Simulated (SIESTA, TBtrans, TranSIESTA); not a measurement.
# 4 layers of MgO(001) between Au(100) leads (partly relaxed at zero bias, lead layers held): electron transport, part 4 of 4

Which level of theory is enough for the transmission of 4 layers of MgO(001) between Au(100) leads (partly relaxed at zero bias, lead layers held)? The current runs along the third cell vector; the first and last atoms are layers of the leads.

SIESTA 5.4.2, TranSIESTA 5.4.2 and TBtrans 5.4.2; PBE, numerical atomic orbitals (DZP), PseudoDojo norm-conserving files converted to PSML; periodic bulk run (the session's first sound run).

So far, transmission at the Fermi level: step 5 (T(E) at 0 V) 0.00217; step 7 (case periodic cell) 0.00197. Also open channels of the lead: step 5 0.929.

## Step 9: Transmission at zero bias, case basis SZP, periodic cell

This step: PBE, numerical atomic orbitals (SZP), PseudoDojo norm-conserving files converted to PSML; Hamiltonian of the periodic cell between leads' self-energies (TBtrans 5.4.2).

File TBT.fdf:

```
TS.Voltage 0 eV
TBT.HS DEV.TSHS
%block TBT.k
  18 0 0 0.0
  0 18 0 0.0
  0 0 1 0.0
%endblock TBT.k
%block TBT.Contour.line
  from -0.62 eV to 0.62 eV
  delta 0.04 eV
  method mid-rule
%endblock TBT.Contour.line
TBT.T.Bulk true
TBT.DOS.Gf true
TBT.T.Eig 0
TBT.Elecs.Eta 0.0001 eV
%include DEV.fdf
```

The run is started by

```
$ OMP_NUM_THREADS=1 mpirun -n 8 tbtrans TBT.fdf > szp.tbt0.out
```

Log:

```text
[set-up: chosen lines alone; mixer, timer, moment and ruler lines and repeats of a warning are left out throughout]
                           *  WELCOME TO TBtrans  *
reinit: Reading from file TBT.fdf
reinit: System Label: DEV
tbt: Number of transport k-points = 164
tbt: Electronic temperature (reference)             =  300.0000 K
tbt: No applied bias
tbt:           >> Electrodes <<
tbt: >> Left
tbt:   Chemical shift                               =    0.000000 eV
tbt:   Electronic temperature                       =  300.000000 K
[...]
tbt:   Electronic temperature                       =  300.000000 K
tbt:   Electrode self-energy imaginary Eta          =  0.1000E-03 eV
ts:              >> TBtrans contour <<
 Left principal cell is perfect!
 Right principal cell is perfect!
Region (12): [A]-device
  [ 5 -- 16 ]
  [ 1 -- 4 ]
  [ 5 -- 8 ]
  [ 17 -- 20 ]
  [ 13 -- 16 ]
Region (4): [TRI] device region
tbt: [memory] sum of electrode and sparse: 3.137 MB
tbt: Estimated file size of DEV.TBT.nc: 4.411 MB
[...]
Currents (ensure entire Fermi function window):
Left -> Right, V [V] / I [A]:  0.00000     V /  0.00000     A
Left -> Right, V [V] / P [W]:  0.00000     V /  0.00000     W
```

It took 14 s on 8 MPI ranks of Arm Neoverse V2, shared host; peak memory 0.31 GiB.

One spin. Transmission against energy, zero at the Fermi level:

```tsv
energy (eV)	transmission
-0.600	0.00244
-0.480	0.00253
-0.400	0.00291
-0.320	0.00235
-0.200	0.00228
-0.080	0.00229
0.000	0.00230
0.080	0.00233
0.200	0.00240
0.320	0.00251
0.480	0.00270
0.600	0.00291
```

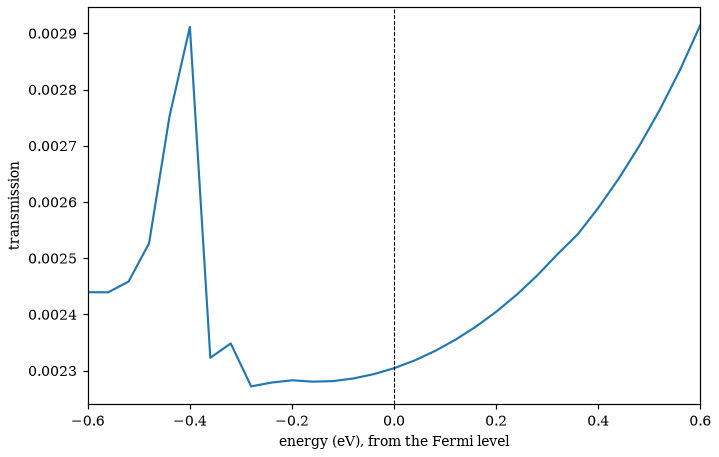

Transmission against energy.

The conductance is 0.00231 G0, 6.3 % over that of the case PBE, DZP. By hand: Mott's formula S = −(π²k²T/3e) d ln T/dE has the factor 7.33 µV/K × eV at 300 K; T(−0.05 eV) = 0.002292 and T(+0.05 eV) = 0.002322 give a slope of 0.132 per eV and S ≈ -0.966 µV/K, against -0.969 from the full integral. Per area that is a resistance of 0.486 Ω µm².

## Step 10: Self-consistent junction, 0 V, case functional LDA, periodic cell

This step: LDA, numerical atomic orbitals (DZP), PseudoDojo norm-conserving files converted to PSML; periodic run of the junction (SIESTA 5.4.2).

Changed here: functional LDA, periodic cell. The functional moves the levels of the channel against the Fermi level. The electrode was run again at this level first.

File DEV.fdf:

```
SystemLabel DEV
NumberOfAtoms 20
NumberOfSpecies 3
%block ChemicalSpeciesLabel
  1 79 Au
  2 8 O
  3 12 Mg
%endblock ChemicalSpeciesLabel
LatticeConstant 1.0 Ang
%block LatticeVectors
  2.948635 0.000000 0.000000
  0.000000 2.948635 0.000000
  0.000000 0.000000 34.495000
%endblock LatticeVectors
AtomicCoordinatesFormat Ang
%block AtomicCoordinatesAndAtomicSpecies
  0.000000 0.000000 1.042500 1
  1.474318 1.474318 3.127500 1
  0.000000 0.000000 5.212500 1
  1.474318 1.474318 7.297500 1
  0.000002 0.000002 9.343119 1
  1.474317 1.474317 11.353540 1
  1.474319 1.474319 13.956898 2
  0.000007 0.000007 13.821785 3
  0.000004 0.000004 16.135297 2
  1.474318 1.474317 16.155972 3
  1.474313 1.474313 18.361932 2
  0.000002 0.000002 18.334854 3
  0.000002 0.000002 20.541870 2
  1.474322 1.474322 20.671877 3
  0.000002 0.000002 23.141924 1
  1.474321 1.474321 25.152017 1
  0.000000 0.000000 27.197500 1
  1.474318 1.474318 29.282500 1
  0.000000 0.000000 31.367500 1
  1.474318 1.474318 33.452500 1
%endblock AtomicCoordinatesAndAtomicSpecies
XC.Functional LDA
XC.Authors PW92
PAO.BasisSize DZP
PAO.EnergyShift 0.01 Ry
PAO.SplitNorm 0.15
Mesh.Cutoff 300 Ry
ElectronicTemperature 300 K
Spin non-polarized
MaxSCFIterations 200
SCF.MustConverge true
SCF.DM.Tolerance 0.0001
SCF.H.Tolerance 0.001 eV
SCF.Mixer.Method Pulay
SCF.Mixer.Weight 0.05
SCF.Mixer.History 10
WriteMullikenPop 1
%block kgrid.MonkhorstPack
  10 0 0 0.0
  0 10 0 0.0
  0 0 2 0.0
%endblock kgrid.MonkhorstPack
%block TS.Elecs
  Left
  Right
%endblock TS.Elecs
%block TS.Elec.Left
  HS ELEC.TSHS
  DM-init bulk
  chemical-potential Left
  semi-inf-direction -A3
  electrode-position 1
  bulk true
  Eta 0.0001 eV
  Out-of-core true
  tbt.Out-of-core false
%endblock TS.Elec.Left
%block TS.Elec.Right
  HS ELEC.TSHS
  DM-init bulk
  chemical-potential Right
  semi-inf-direction +A3
  electrode-position end -1
  bulk true
  Eta 0.0001 eV
  Out-of-core true
  tbt.Out-of-core false
%endblock TS.Elec.Right
%block TS.ChemPots
  Left
  Right
%endblock TS.ChemPots
%block TS.ChemPot.Left
  mu V/2
  contour.eq
    begin
      C-Left
      T-Left
    end
%endblock TS.ChemPot.Left
%block TS.Contour.C-Left
  part circle
  from -130.0 eV + V/2 to -10 kT + V/2
  points 40
  method g-legendre
%endblock TS.Contour.C-Left
%block TS.Contour.T-Left
  part tail
  from prev to inf
  points 10
  method g-fermi
%endblock TS.Contour.T-Left
%block TS.ChemPot.Right
  mu -V/2
  contour.eq
    begin
      C-Right
      T-Right
    end
%endblock TS.ChemPot.Right
%block TS.Contour.C-Right
  part circle
  from -130.0 eV - V/2 to -10 kT - V/2
  points 40
  method g-legendre
%endblock TS.Contour.C-Right
%block TS.Contour.T-Right
  part tail
  from prev to inf
  points 10
  method g-fermi
%endblock TS.Contour.T-Right
TS.Elecs.Neglect.Principal true
TS.Contours.Eq.Pole 2.5 eV
%block TS.Contours.nEq
  neq
%endblock TS.Contours.nEq
%block TS.Contour.nEq.neq
  part line
  from -|V|/2 - 5 kT to |V|/2 + 5 kT
  delta 0.02 eV
  method mid-rule
%endblock TS.Contour.nEq.neq
Diag.ParallelOverK true
SaveElectrostaticPotential true
DM.UseSaveDM true
SolutionMethod diagon
TS.HS.Save true
```

The run is started by

```
$ OMP_NUM_THREADS=1 mpirun -n 8 siesta DEV.fdf > lda.scf0.out
```

Log:

```text
[...]
initatomlists: Number of atoms, orbitals, and projectors:     20   316   384
siesta: k-grid: Number of k-points = 116
Attempting to read DM from file... Failed...
InitMesh: MESH = 32 x 32 x 360 = 368640
[...]
iscf     Eharris(eV)        E_KS(eV)     FreeEng(eV)     dDmax    Ef(eV) dHmax(eV)
[...]
scf:   22   -56422.161041   -56422.161041   -56422.174507  0.000094 -2.957183  0.004631
   scf:   23   -56422.161043   -56422.161042   -56422.174508  0.000206 -2.957501  0.004545
   scf:   24   -56422.161044   -56422.161043   -56422.174509  0.000174 -2.957785  0.001149
   scf:   25   -56422.161044   -56422.161044   -56422.174509  0.000069 -2.957871  0.000593
[...]
SCF Convergence by DM+H criterion
max |DM_out - DM_in|         :     0.0000692920
max |H_out - H_in|      (eV) :     0.0005931909
SCF cycle converged after 25 iterations
siesta:         Total =  -56422.161044
siesta:         Fermi =      -2.957871
Job completed
```

Run time: 58 s. Hardware: 8 MPI ranks; peak memory 1.6 GiB.

The potential energy less E_F, planar mean oscillates, so the rows of the table below give means over windows of 2.16 Å about each position, cut where the curve ends. Its first 14 maxima inside the range that stand out by 2 % of the span (Å: eV): 2.1: -0.506, 4.2: -0.528, 6.2: -0.526, 8.2: -1.06, 10.3: -1.10, 12.6: 1.40, 15.0: 1.74, 17.2: 1.06, 19.5: 1.76, 21.8: 1.41, 24.1: -1.10, 26.2: -0.877, 28.3: -0.525, 30.3: -0.529. Its first 14 minima: 1.1: -25.2, 3.1: -24.9, 5.2: -25.1, 7.3: -25.2, 9.4: -25.1, 11.3: -25.0, 13.9: -17.5, 16.2: -17.2, 18.3: -17.2, 20.6: -17.5, 23.1: -25.0, 25.1: -25.1, 27.1: -24.8, 29.3: -25.1.

Electrostatic, planar mean. Potential energy less E_F, planar mean against z; means over each step:

```tsv
z (Å)	potential energy less E_F, planar mean (eV)
1.08	-11.1
3.24	-11.1
5.40	-11.1
7.56	-11.4
9.72	-11.7
11.88	-9.98
14.04	-6.14
16.20	-5.87
18.36	-5.85
20.52	-6.17
22.68	-10.2
24.84	-11.6
27.00	-11.3
29.16	-11.1
31.32	-11.1
33.48	-12.0
```

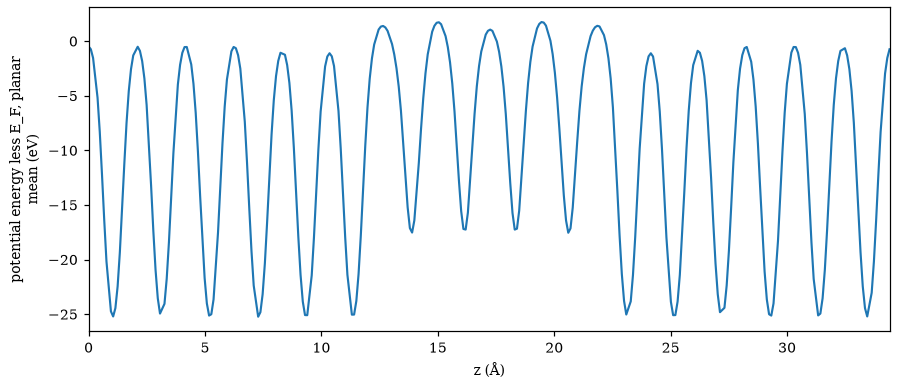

Potential energy less E_F, planar mean, plotted against z.

Counted from each run's Fermi level, the end layer's on-site energies lie 0.016 eV from those of the bulk electrode, a small step on average. The largest force on an atom between the electrode layers is 0.77 eV/Å.

## Step 11: Transmission at zero bias, case functional LDA, periodic cell

This step: LDA, numerical atomic orbitals (DZP), PseudoDojo norm-conserving files converted to PSML; Hamiltonian of the periodic cell between leads' self-energies (TBtrans 5.4.2).

TBT.fdf is that of step 9.

The run is started by

```
$ OMP_NUM_THREADS=1 mpirun -n 8 tbtrans TBT.fdf > lda.tbt0.out
```

Log:

```text
[set-up: chosen lines alone; mixer, timer, moment and ruler lines and repeats of a warning are left out throughout]
                           *  WELCOME TO TBtrans  *
reinit: Reading from file TBT.fdf
reinit: System Label: DEV
tbt: Number of transport k-points = 164
tbt: Electronic temperature (reference)             =  300.0000 K
tbt: No applied bias
tbt:           >> Electrodes <<
tbt: >> Left
tbt:   Chemical shift                               =    0.000000 eV
tbt:   Electronic temperature                       =  300.000000 K
[...]
tbt:   Electronic temperature                       =  300.000000 K
tbt:   Electrode self-energy imaginary Eta          =  0.1000E-03 eV
ts:              >> TBtrans contour <<
 Left principal cell is perfect!
 Right principal cell is perfect!
Region (12): [A]-device
  [ 5 -- 16 ]
  [ 1 -- 4 ]
  [ 5 -- 8 ]
  [ 17 -- 20 ]
  [ 13 -- 16 ]
Region (4): [TRI] device region
tbt: [memory] sum of electrode and sparse: 4.909 MB
tbt: Estimated file size of DEV.TBT.nc: 6.196 MB
[...]
Currents (ensure entire Fermi function window):
Left -> Right, V [V] / I [A]:  0.00000     V /  0.00000     A
Left -> Right, V [V] / P [W]:  0.00000     V /  0.00000     W
```

Run time: 35 s. Hardware: 8 MPI ranks; peak memory 0.33 GiB.

One spin. Transmission against energy, zero at the Fermi level:

```tsv
energy (eV)	transmission
-0.600	0.00285
-0.480	0.00262
-0.320	0.00236
-0.200	0.00221
-0.080	0.00209
0.000	0.00203
0.080	0.00199
0.200	0.00194
0.320	0.00193
0.480	0.00197
0.600	0.00206
```

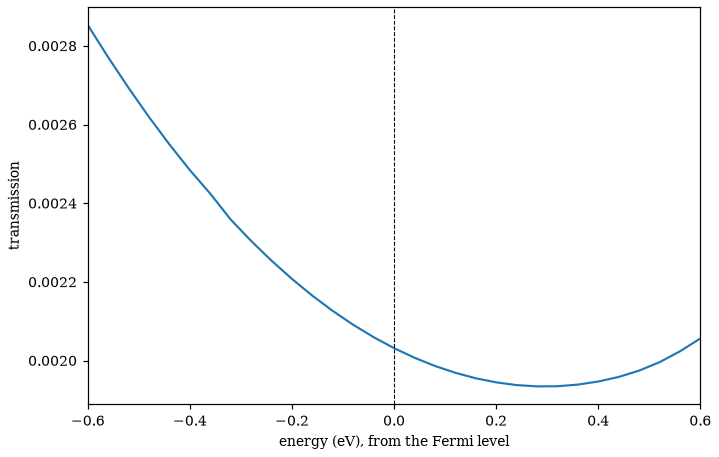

Transmission, plotted against energy.

The conductance is 0.00203 G0, 6.3 % under that of the case PBE, DZP. The thermopower is positive, since T(E) falls through the Fermi level. Per area that is a resistance of 0.552 Ω µm².

## Step 12: The junction at zero bias

This step: PBE, numerical atomic orbitals (DZP), PseudoDojo norm-conserving files converted to PSML; periodic run of the junction (SIESTA 5.4.2).

 The transverse mesh named in this case acts in the transmission step alone.

Edit DEV.fdf of step 10 so:

```diff
@@ -37,4 +37,4 @@
 %endblock AtomicCoordinatesAndAtomicSpecies
-XC.Functional LDA
-XC.Authors PW92
+XC.Functional GGA
+XC.Authors PBE
 PAO.BasisSize DZP
```

The run is started by

```
$ OMP_NUM_THREADS=1 mpirun -n 8 siesta DEV.fdf > dense.scf0.out
```

Log:

```text
[...]
initatomlists: Number of atoms, orbitals, and projectors:     20   316   384
siesta: k-grid: Number of k-points = 116
Attempting to read DM from file... Failed...
InitMesh: MESH = 32 x 32 x 360 = 368640
[...]
iscf     Eharris(eV)        E_KS(eV)     FreeEng(eV)     dDmax    Ef(eV) dHmax(eV)
[...]
scf:   23   -56648.988122   -56648.988121   -56649.001466  0.000143 -2.568486  0.005987
   scf:   24   -56648.988122   -56648.988121   -56649.001466  0.000021 -2.568566  0.004441
   scf:   25   -56648.988124   -56648.988123   -56649.001468  0.000155 -2.568995  0.001338
   scf:   26   -56648.988123   -56648.988123   -56649.001468  0.000045 -2.569173  0.000736
[...]
SCF Convergence by DM+H criterion
max |DM_out - DM_in|         :     0.0000446945
max |H_out - H_in|      (eV) :     0.0007364011
SCF cycle converged after 26 iterations
siesta:         Total =  -56648.988123
siesta:         Fermi =      -2.569173
Job completed
```

Run time: 61 s. Hardware: 8 MPI ranks; peak memory 1.6 GiB.

The potential energy less E_F, planar mean oscillates, so the rows of the table below give means over windows of 2.16 Å about each position, cut where the curve ends. Its first 14 maxima inside the range that stand out by 2 % of the span (Å: eV): 2.1: -0.951, 4.2: -0.971, 6.2: -0.971, 8.2: -1.49, 10.3: -1.55, 12.6: 0.965, 15.0: 1.31, 17.2: 0.642, 19.5: 1.33, 21.8: 0.979, 24.1: -1.55, 26.2: -1.32, 28.3: -0.971, 30.3: -0.971. Its first 14 minima: 1.1: -25.6, 3.1: -25.3, 5.2: -25.5, 7.3: -25.6, 9.4: -25.5, 11.3: -25.4, 13.9: -17.9, 16.2: -17.6, 18.3: -17.6, 20.6: -17.9, 23.1: -25.4, 25.1: -25.5, 27.1: -25.2, 29.3: -25.5.

Electrostatic, planar mean. The potential energy less E_F, planar mean by z; means over each step:

```tsv
z (Å)	potential energy less E_F, planar mean (eV)
1.08	-11.5
3.24	-11.6
5.40	-11.6
7.56	-11.8
9.72	-12.1
11.88	-10.4
14.04	-6.52
16.20	-6.25
18.36	-6.22
20.52	-6.55
22.68	-10.6
24.84	-12.0
27.00	-11.7
29.16	-11.5
31.32	-11.5
33.48	-12.4
```

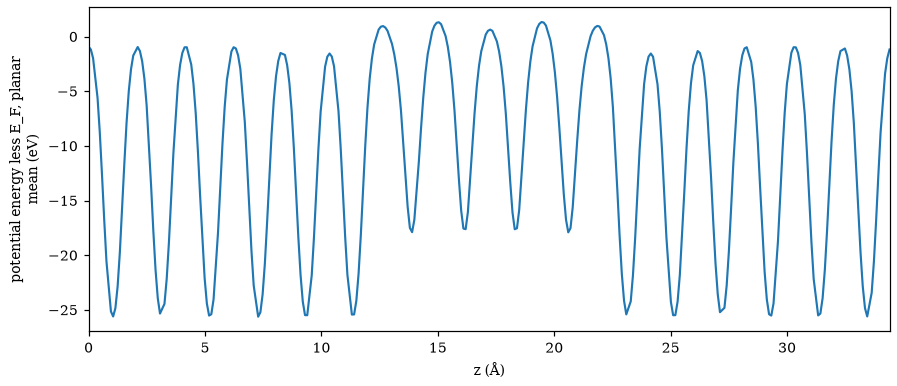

Potential energy less E_F, planar mean, plotted against z.

Counted from each run's Fermi level, the end layer's on-site energies lie 0.017 eV from those of the bulk electrode, a small step on average. The largest force on an atom between the electrode layers is 0.60 eV/Å.

## Step 13: Transmission at zero bias

This step: PBE, numerical atomic orbitals (DZP), PseudoDojo norm-conserving files converted to PSML; Hamiltonian of the periodic cell between leads' self-energies (TBtrans 5.4.2).

Edit TBT.fdf of step 11 so:

```diff
@@ -3,4 +3,4 @@
 %block TBT.k
-  18 0 0 0.0
-  0 18 0 0.0
+  36 0 0 0.0
+  0 36 0 0.0
   0 0 1 0.0
```

The run is started by

```
$ OMP_NUM_THREADS=1 mpirun -n 8 tbtrans TBT.fdf > dense.tbt0.out
```

Log:

```text
[set-up: chosen lines alone; mixer, timer, moment and ruler lines and repeats of a warning are left out throughout]
                           *  WELCOME TO TBtrans  *
reinit: Reading from file TBT.fdf
reinit: System Label: DEV
tbt: Number of transport k-points = 650
tbt: Electronic temperature (reference)             =  300.0000 K
tbt: No applied bias
tbt:           >> Electrodes <<
tbt: >> Left
tbt:   Chemical shift                               =    0.000000 eV
tbt:   Electronic temperature                       =  300.000000 K
[...]
tbt:   Electronic temperature                       =  300.000000 K
tbt:   Electrode self-energy imaginary Eta          =  0.1000E-03 eV
ts:              >> TBtrans contour <<
 Left principal cell is perfect!
 Right principal cell is perfect!
Region (12): [A]-device
  [ 5 -- 16 ]
  [ 1 -- 4 ]
  [ 5 -- 8 ]
  [ 17 -- 20 ]
  [ 13 -- 16 ]
Region (4): [TRI] device region
tbt: [memory] sum of electrode and sparse: 4.917 MB
tbt: Estimated file size of DEV.TBT.nc: 24.544 MB
[...]
Currents (ensure entire Fermi function window):
Left -> Right, V [V] / I [A]:  0.00000     V /  0.00000     A
Left -> Right, V [V] / P [W]:  0.00000     V /  0.00000     W
```

The job ended after 2.3 min (8 MPI ranks; peak memory 0.34 GiB).

One spin. Table of transmission by energy, zero at the Fermi level:

```tsv
energy (eV)	transmission
-0.600	0.00275
-0.520	0.00259
-0.440	0.00246
-0.400	0.00240
-0.320	0.00273
-0.240	0.00218
-0.160	0.00210
-0.120	0.00206
-0.040	0.00200
0.000	0.00197
0.040	0.00195
0.120	0.00191
0.160	0.00190
0.240	0.00188
0.320	0.00187
0.400	0.00189
0.440	0.00189
0.520	0.00192
0.600	0.00198
```

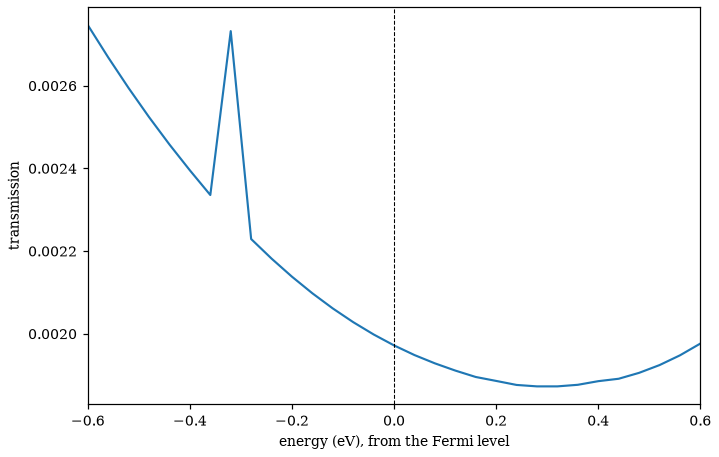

Transmission against energy.

The conductance is 0.00197 G0, 9.0 % under that of the case PBE, DZP. The thermopower is positive, since T(E) falls through the Fermi level. Per area that is a resistance of 0.568 Ω µm².

## Step 14: The ladder of levels

This step: transmission of one junction over levels of basis, functional and code, with cost (SIESTA post-processed).

The levels are set side by side. They share one geometry, unless a row names other leads, so they differ by the settings that each row names.

Times from shared hosts. Ladder, by row:

```tsv
level	program	T at E_F, sum over listed spins	conductance (G0)	r.m.s. of T(E) from the first row	core-minutes, all zero-bias steps
PBE, DZP	TBtrans	0.002169	0.002171	0	19.86
periodic cell	TBtrans	0.001967	0.00197	2.04e-4	13.69
basis SZP, periodic cell	TBtrans	0.002304	0.002307	4.59e-4	6.11
functional LDA, periodic cell	TBtrans	0.002032	0.002034	1.38e-4	13.2
periodic cell, transverse k mesh 36×36	TBtrans	0.001972	0.001974	1.97e-4	27.53
```

1e-10 stands for smaller values and for energies where a level's lead has no channel. Transmission against energy, zero at the Fermi level:

```tsv
energy (eV)	PBE, DZP	periodic cell	basis SZP, periodic cell	functional LDA, periodic cell	periodic cell, transverse k mesh …
-0.600	0.00301	0.00274	0.00244	0.00285	0.00275
-0.520	0.00287	0.00259	0.00246	0.00269	0.00259
-0.400	0.00268	0.00239	0.00291	0.00248	0.00240
-0.320	0.00255	0.00228	0.00235	0.00236	0.00273
-0.200	0.00239	0.00213	0.00228	0.00221	0.00214
-0.120	0.00229	0.00206	0.00228	0.00213	0.00206
0.000	0.00217	0.00197	0.00230	0.00203	0.00197
0.120	0.00207	0.00191	0.00235	0.00197	0.00191
0.200	0.00202	0.00188	0.00240	0.00194	0.00189
0.320	0.00196	0.00187	0.00251	0.00193	0.00187
0.400	0.00194	0.00188	0.00259	0.00195	0.00189
0.480	0.00194	0.00191	0.00270	0.00197	0.00191
0.600	0.00196	0.00198	0.00291	0.00206	0.00198
```

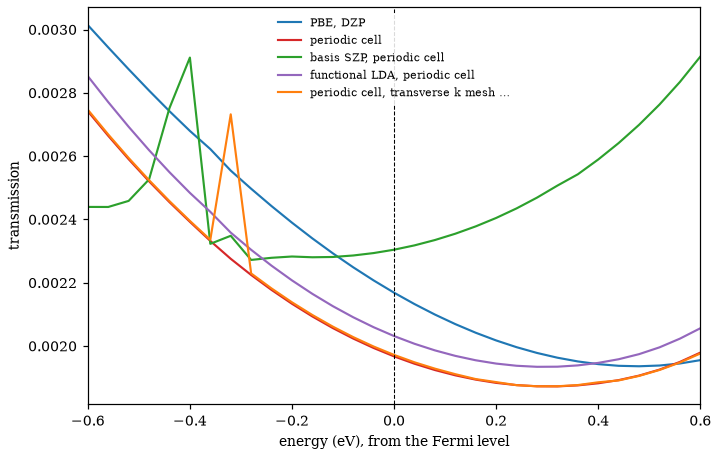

Transmission against energy.

## Step 15: What came out

- conductance, PBE, DZP: 0.00217 G₀
- conductance, periodic cell: 0.00197 G₀
- conductance, basis SZP, periodic cell: 0.00231 G₀
- conductance, functional LDA, periodic cell: 0.00203 G₀
- conductance, periodic cell, transverse k mesh 36×36: 0.00197 G₀

In words: The conductance is 0.00217 G0 by PBE, DZP and spans 0.00197 (periodic cell) to 0.00231 G0 (basis SZP, periodic cell) over the 5 levels of the ladder counted here; side tests aren't counted. So the choice matters moderately. In the case PBE, DZP the junction passes 0.23 % of what the lead's channels allow, which is tunnelling. Among rungs that give a conductance the cost spans 6.1 to 28 core-minutes on shared hosts, where costs within about 30 % count as alike and the number of cycles enters too; among the ladder's rungs the cheapest within 10 % of the conductance by PBE, DZP is basis SZP, periodic cell, a match at the Fermi level that need not hold over the whole curve. The relaxation did not reach its force limit, so the geometry of all these runs is only partly relaxed. T(E) is not on one transverse mesh throughout (18×18 and 36×36), so differences between cases hold the meshes' errors too. TranSIESTA warns that the electrodes have fewer than the 20 k-points along the current that it recommends. The first level has open boundaries; rungs on a periodic cell are best compared with each other, since against an open run the change of boundary enters too. The barrier is strained to the lead's lattice, with one termination and registry; semilocal functionals give it too small a gap. Spin-orbit coupling is left out. Of the session's 17 records, 4 are not shown: repeated electrode runs and relaxations, cycles of the same form as earlier ones, some side tests of settings, or summaries that rest on unsound runs.

[Logs are printed without paths, hosts, clocks, repeated set-up lines and the standing remarks that a program may print on its own settings, such as how far it seeks lower states.]

[Hosts, paths, dates, database ids (printed as entryN), source tags and the programs' standing remarks are cut or masked in the printed files.]

[The hand estimate by Mott's formula is printed only where it lies within 25 % of the full integral.]
